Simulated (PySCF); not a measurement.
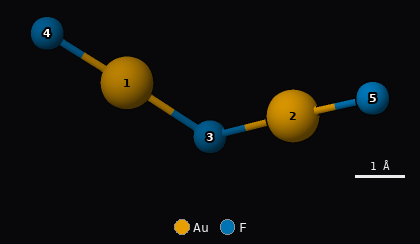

Fig. 1: The structure (ball-and-stick view, seen at a tilt; atoms are numbered from 1 in the order of the input). Sticks mark near contacts. Bond lengths as drawn: Au–F 1.94 to 2.04 Å.

Single-point calculation of Au₂F₃ (charge −1)

The run: single-point calculation of Au₂F₃, charge −1. Method and program: RKS PBE0, Au def2-SVP with ECP60, F def2-SVP; non-relativistic Hamiltonian with a scalar-relativistic core potential; density fitting (PySCF 2.14.0).

It belongs to a series of runs on one base structure; here: the relaxed geometry in its symmetry frame.

**Input**
```python
mol = gto.M(atom='''
Au    -0.00364     0.03090     1.82025
Au    -0.00364     0.03090    -1.82025
F     -0.11205     0.95088     0.00000
F      0.09378    -0.79584     3.56880
F      0.09378    -0.79584    -3.56880''',
    basis={'Au': 'def2-SVP', 'F': 'def2-SVP'},
    ecp={'Au': 'def2-SVP'},
    charge=-1, spin=0)
mf = dft.RKS(mol, xc='PBE0')
mf.grids.atom_grid = (50, 194)  # f atoms: at least (60, 302), unpruned
mf = mf.density_fit()  # Au def2-universal-JKFIT, F def2-universal-JKFIT
mf.conv_tol = 1e-08; mf.max_cycle = 55
mf.kernel(dm0)
```

The script is an equivalent of the set-up of the self-consistent field. The run itself was carried out by a driver, which started from the orbitals of the step before it where there was one and computed the further properties.

Machine: 2 threads of Arm Neoverse V2, 24 GiB of memory available, shared host.

Launch command:
```bash
OMP_NUM_THREADS=2 python <driver script>
```

**The program's output**
```
init E= -587.122991632802
  HOMO = 0.192135538893708  LUMO = 0.218715625122169  gap/eV = 0.72328
cycle= 1 E= -557.991200958159  delta_E= 29.1  |g|= 6.74  |ddm|= 6.54
  HOMO = 0.0191229077254066  LUMO = 0.0465217658706088  gap/eV = 0.74556
cycle= 2 E= -517.707814911918  delta_E= 40.3  |g|=   13  |ddm|= 14.2
  HOMO = -0.593709657402689  LUMO = -0.302309443561788  gap/eV = 7.92940
cycle= 3 E= -566.82355814819  delta_E= -49.1  |g|=  4.3  |ddm|= 12.1
  HOMO = 0.0106072710739024  LUMO = 0.139127076218916  gap/eV = 3.49720
cycle= 4 E= -570.030384717527  delta_E= -3.21  |g|= 1.58  |ddm|= 4.27
  HOMO = -0.182412279003187  LUMO = 0.0224516248766413  gap/eV = 5.57463
cycle= 5 E= -570.470415047784  delta_E= -0.44  |g|= 0.73  |ddm|=  2.2
  HOMO = -0.125890753276818  LUMO = 0.0938488560749349  gap/eV = 5.97942
cycle= 6 E= -570.55786605808  delta_E= -0.0875  |g|= 0.369  |ddm|= 0.788
  HOMO = -0.118859917403437  LUMO = 0.100177730765541  gap/eV = 5.96032
cycle= 7 E= -570.581109911862  delta_E= -0.0232  |g|= 0.0699  |ddm|= 0.296
  HOMO = -0.119153578218351  LUMO = 0.103217920633959  gap/eV = 6.05104
cycle= 8 E= -570.581979246057  delta_E= -0.000869  |g|= 0.0179  |ddm|= 0.0702
  HOMO = -0.118237524537675  LUMO = 0.103257179307423  gap/eV = 6.02718
cycle= 9 E= -570.582034365643  delta_E= -5.51e-05  |g|= 0.00422  |ddm|= 0.0168
  HOMO = -0.118445513234615  LUMO = 0.102980377085224  gap/eV = 6.02531
cycle= 10 E= -570.582037914038  delta_E= -3.55e-06  |g|= 0.000819  |ddm|= 0.00477
  HOMO = -0.118485815116793  LUMO = 0.102932065728567  gap/eV = 6.02509
cycle= 11 E= -570.582038052545  delta_E= -1.39e-07  |g|= 0.000295  |ddm|= 0.000916
  HOMO = -0.118502002201862  LUMO = 0.102923038594138  gap/eV = 6.02528
cycle= 12 E= -570.582038069668  delta_E= -1.71e-08  |g|= 4.79e-05  |ddm|= 0.000305
  HOMO = -0.118504399929821  LUMO = 0.102921953401513  gap/eV = 6.02532
cycle= 13 E= -570.582038070064  delta_E= -3.96e-10  |g|= 1.52e-05  |ddm|= 4.8e-05
  HOMO = -0.11850542006844  LUMO = 0.102921572765933  gap/eV = 6.02534
```

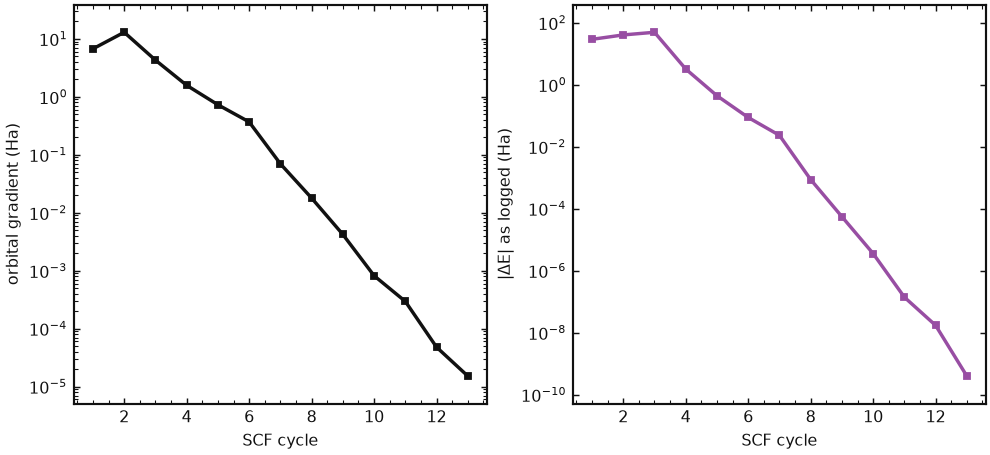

Fig. 2: Convergence of the self-consistent field: orbital gradient and size of the energy change against the SCF cycle. The residual falls almost steadily, with no more than small rises.

```
Extra cycle  E= -570.582038070023  delta_E= 4.08e-11  |g|= 2.1e-05  |ddm|= 3.11e-05
converged SCF energy = -570.582038070023
```

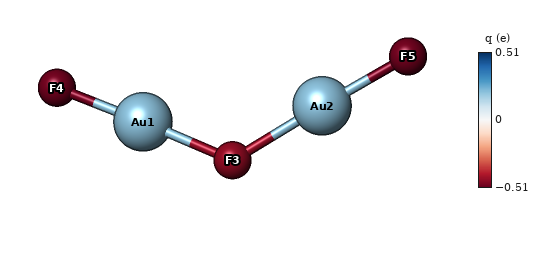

Fig. 3: Mulliken charges, as the colour of each atom (ball-and-stick view, seen at a tilt; atoms are numbered from 1 in the order of the input). By element: Au +0.21 and F −0.49 to −0.45 e.

**Key numbers**

- outcome: converged
- total energy: −570.582038 hartree
- HOMO: −3.22 eV
- LUMO: 2.80 eV
- wall time: 1.7 s (CPU time 3.3 s)
- peak memory: 0.98 GiB
